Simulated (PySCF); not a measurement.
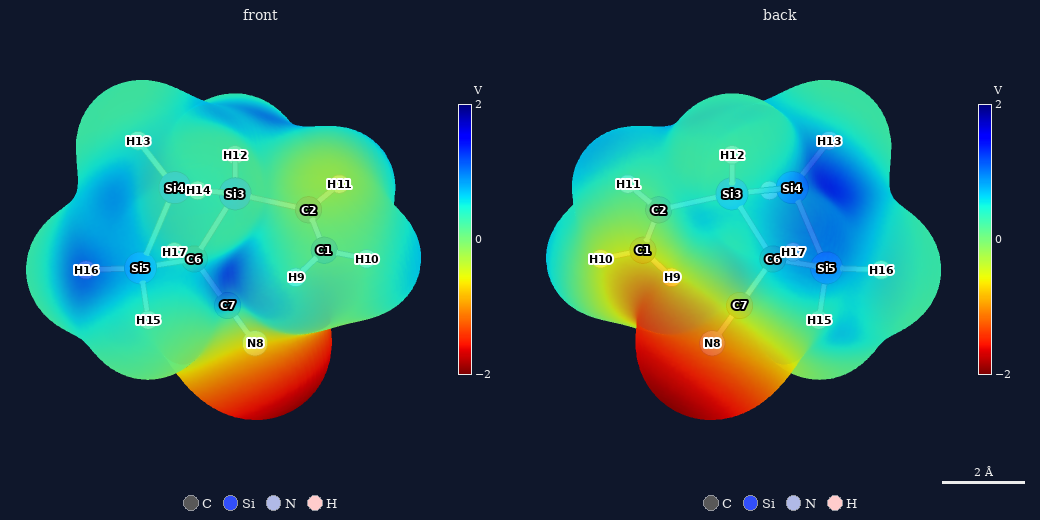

Figure. C₄H₉NSi₃. The molecular electrostatic potential painted on the density surface at 0.001 e/bohr³, seen from the front and from behind; the colour scale runs from red (negative) to blue (positive).

Geometry: GFN2-xTB.

Level of theory: PySCF, PBE0/pcSseg-1, SCF density, gas phase, non-relativistic.

```xyz
17

C     2.2935   -0.0626    1.2833
C     2.1304    0.2347    0.0029
Si    0.4502    0.4744   -0.8083
Si   -1.0823    1.9016    0.2589
Si   -2.2058   -0.1176    0.6388
C    -0.7882   -0.9963   -0.3857
C    -0.1795   -2.0456    0.3379
N     0.3227   -2.8660    0.9653
H     1.4566   -0.2016    1.9488
H     3.2676   -0.2001    1.7267
H     3.0130    0.3561   -0.6137
H     0.6774    0.4869   -2.2649
H    -1.7721    2.9013   -0.5680
H    -0.6179    2.6585    1.4288
H    -2.2833   -0.6781    1.9893
H    -3.4989   -0.4054    0.0046
H    -1.1904   -1.4281   -1.3052
```

### Describe the electrostatic potential map.

The most negative region (about −1.9 V) lies over N8, the most positive (about +1.4 V) over Si3, Si4 and Si5. N8 is a likely acceptor of a hydrogen bond.

Timing: the PBE0/pcSseg-1 NMR shielding run behind this (17 atoms in its input) took 83 s of wall time on one thread of Arm Neoverse N1, with a peak memory of 0.92 GiB. The host was shared with other jobs.
